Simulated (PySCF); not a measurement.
## Geometry relaxation, with input and output: BPH₆

- system: BPH₆
- method: PBE0-D3(BJ)/ma-def2-SVP geometry optimisation, gas phase (PySCF 2.14.0)

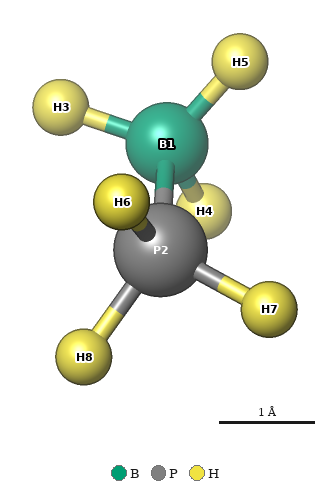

*The structure as given in the input (ball-and-stick view, seen at an oblique angle; atoms are numbered from 1 in the order of the input).*

Bond lengths as drawn: B–H 1.19 Å, B–P 1.91 Å and H–P 1.39 Å.

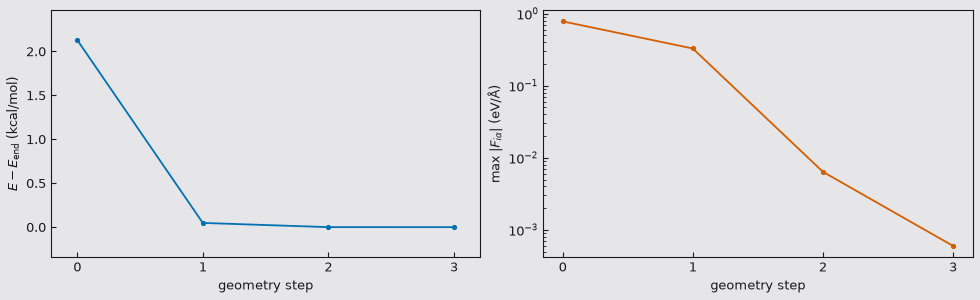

*Progress of the relaxation, step by step (steps are counted from 0).*

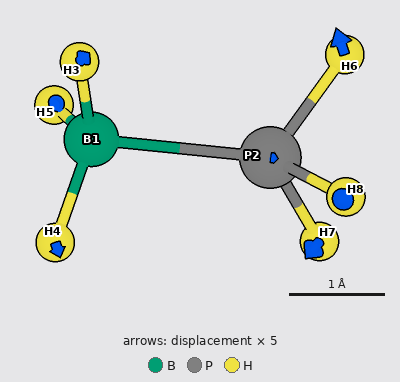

*The starting structure with the displacements as blue arrows, magnified 5 times (ball-and-stick view, seen at a tilt). The two geometries are laid on each other by the best rigid fit.*

The largest moves after the best rigid fit, 0.062 Å, are those of H6 and H7. Largest moves by element: H 0.062 Å, P 0.019 Å, B 0.001 Å. Among the contacts that change: P2–H6 1.387 → 1.417 Å, B1–H3 1.191 → 1.220 Å, B1–P2 1.906 → 1.924 Å. Among the angles that change: H6–P2–H7 96.2° → 99.7°, B1–P2–H6 120.7° → 118.0°. After 3 geometry steps the energy has fallen by 2.13 kcal/mol. The largest force component goes from 0.78 to 0.0006 eV/Å. (Atoms are counted from 1 in the order of the input.)

The input that produced these results follows, with the program's output.

### Input file
```
{"job": {"xc": "PBE0", "basis": "ma-def2-SVP", "d3": "d3bj", "grid": 1, "kind": "geom"}, "charge": 0, "multiplicity": 1}
B     -1.094846    -0.125647     0.016741
P      0.797913     0.095730    -0.022250
H     -1.475752     0.650802     0.835936
H     -1.259451    -1.265749     0.320547
H     -1.451297     0.131969    -1.090179
H      1.361219     1.320523    -0.347011
H      1.582063    -0.662160    -0.878667
H      1.558264    -0.126643     1.115753
```

The first line tells a small driver script what to run in PySCF; the rest is the geometry in Å.

Launch command:
```bash
OMP_NUM_THREADS=1 python <driver script> task.json out
```

### What the program printed
```
step   0  E = -369.48114387  max force = 0.015241
step   1  E = -369.48446121  max force = 0.006403
step   2  E = -369.48453783  max force = 0.000125
step   3  E = -369.48453801  max force = 0.000011
optimisation converged
```

### Trajectory as extended XYZ (Å, eV, eV/Å), 4 frames, from step=0 to step=3
```
8
Properties=species:S:1:pos:R:3:forces:R:3 step=0 energy=-10054.09403
B    -1.0949   -0.1257    0.0167    0.1354   0.0140  -0.0069
P     0.7979    0.0957   -0.0222   -0.3125  -0.0374   0.0084
H    -1.4757    0.6508    0.8359   -0.1380   0.4613   0.4793
H    -1.2594   -1.2657    0.3206   -0.0173  -0.6547   0.1777
H    -1.4513    0.1320   -1.0902   -0.1320   0.1600  -0.6536
H     1.3612    1.3205   -0.3470    0.0611   0.7837  -0.2050
H     1.5821   -0.6622   -0.8787    0.2053  -0.5478  -0.5673
H     1.5583   -0.1266    1.1158    0.1980  -0.1792   0.7672
8
Properties=species:S:1:pos:R:3:forces:R:3 step=1 energy=-10054.18430
B    -1.0908   -0.1254    0.0156   -0.1503  -0.0175   0.0061
P     0.8111    0.0970   -0.0216    0.3293   0.0387  -0.0108
H    -1.4661    0.6753    0.8588    0.0274  -0.0161  -0.0187
H    -1.2451   -1.2965    0.3284    0.0210   0.0273  -0.0063
H    -1.4413    0.1417   -1.1240    0.0267  -0.0031   0.0230
H     1.3355    1.3757   -0.3611   -0.0727  -0.1105   0.0294
H     1.5676   -0.7071   -0.9195   -0.0908   0.0637   0.0765
H     1.5444   -0.1420    1.1743   -0.0906   0.0175  -0.0992
8
Properties=species:S:1:pos:R:3:forces:R:3 step=2 energy=-10054.18639
B    -1.0940   -0.1262    0.0165   -0.0037  -0.0008  -0.0017
P     0.8162    0.0977   -0.0228    0.0035   0.0008   0.0015
H    -1.4614    0.6760    0.8602    0.0028  -0.0042  -0.0044
H    -1.2413   -1.2968    0.3298    0.0005   0.0060  -0.0011
H    -1.4387    0.1418   -1.1236    0.0011  -0.0015   0.0064
H     1.3302    1.3738   -0.3621   -0.0014  -0.0051   0.0006
H     1.5635   -0.7064   -0.9189   -0.0020   0.0032   0.0037
H     1.5398   -0.1409    1.1719   -0.0008   0.0016  -0.0050
8
Properties=species:S:1:pos:R:3:forces:R:3 step=3 energy=-10054.18639
B    -1.0940   -0.1267    0.0170    0.0005  -0.0001   0.0006
P     0.8160    0.0979   -0.0231   -0.0005   0.0000  -0.0005
H    -1.4609    0.6755    0.8605    0.0004  -0.0002  -0.0003
H    -1.2410   -1.2969    0.3307    0.0000   0.0001   0.0003
H    -1.4393    0.1410   -1.1226   -0.0003   0.0000   0.0000
H     1.3294    1.3738   -0.3634   -0.0004  -0.0001  -0.0004
H     1.5634   -0.7060   -0.9190    0.0001  -0.0001   0.0003
H     1.5407   -0.1396    1.1709    0.0003   0.0004   0.0000
```

### Results in brief

```csv
quantity,value
outcome,converged
total energy,−369.484538 hartree
dipole moment,4.26 D
point group,C3v
hardware,"1 CPU thread, shared host"
wall time,5.6 s
peak memory,0.3 GiB
```

Hardware: one thread of Intel Xeon at 2.8 GHz. The machine was shared with other jobs.
